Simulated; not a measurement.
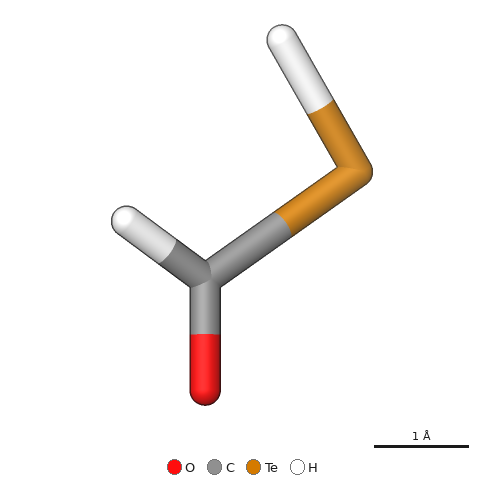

The picture shows the input geometry.

Input:

```yaml
crystal:
  periodic: [false, false, false]
  atoms:
    - {symbol: O, position_ang: [-1.216351, -0.680240, 1.224661]}
    - {symbol: C, position_ang: [-0.592753, -0.307587, 0.284185]}
    - {symbol: Te, position_ang: [1.376946, 0.529255, 0.424498]}
    - {symbol: H, position_ang: [-0.965898, -0.355252, -0.756370]}
    - {symbol: H, position_ang: [1.448057, 0.740124, -1.218375]}
basis:
  gaussian: {orbitals: def2-SVP}
hamiltonian: {xc: {name: PBE}, dispersion: d4}
md: {timestep: 1 fs, n_steps: 30, ensemble: nvt_langevin, temperature: 1000, initial_velocities: maxwell_boltzmann, friction: 0.01, seed: 541}
```

Command:

```sh
dft run in.yaml --threads 2 --pin off --events-out ev --progress --plain --max-ram 4352MiB
```

What the program printed (its end):

```
mean field -10402.81065396 eV, -382.2962402549 hartree, gradient 2.1e-5 eV, S^2 0.000000; 1 other end points of the search recorded, 0 dependent functions left out
the calculation of the forces begins
reference -10402.81067834 eV, -382.2962411506 hartree; 20, 20 occupied and 44, 44 virtual orbitals, 737 factors
md step    30: t =    30.00 fs  T =   576.8 K  F+E_penalty+E_count = -10402.90090218 eV  E_kin = 0.372814 eV  (28 SCF iters, 3 dispersion substeps)
Total energy: -10402.90092655 eV, -382.2995577114 hartree
Atom 0 at    -1.071567    -0.928759     1.282947 Å, force     0.508507     0.704545    -2.081651 eV/Å
Atom 1 at    -0.628039    -0.414786     0.258600 Å, force    -0.885640    -0.965449     1.280731 eV/Å
Atom 2 at     1.379630     0.525115     0.433901 Å, force    -0.368670     0.492814    -0.539735 eV/Å
Atom 3 at    -1.149505    -0.490274    -0.792252 Å, force     0.635393     0.308442     1.099457 eV/Å
Atom 4 at     1.092112     1.780939    -0.713473 Å, force     0.110410    -0.540352     0.241199 eV/Å
Dipole moment:     0.082982     0.146074    -0.355782 e Å
```

The calculation finished and met its thresholds.

Time and hardware: the run behind this (5 atoms in its input) took 19 s (wall time) on 2 threads of Arm Neoverse V2. The host was shared with other jobs. The program was a development build.
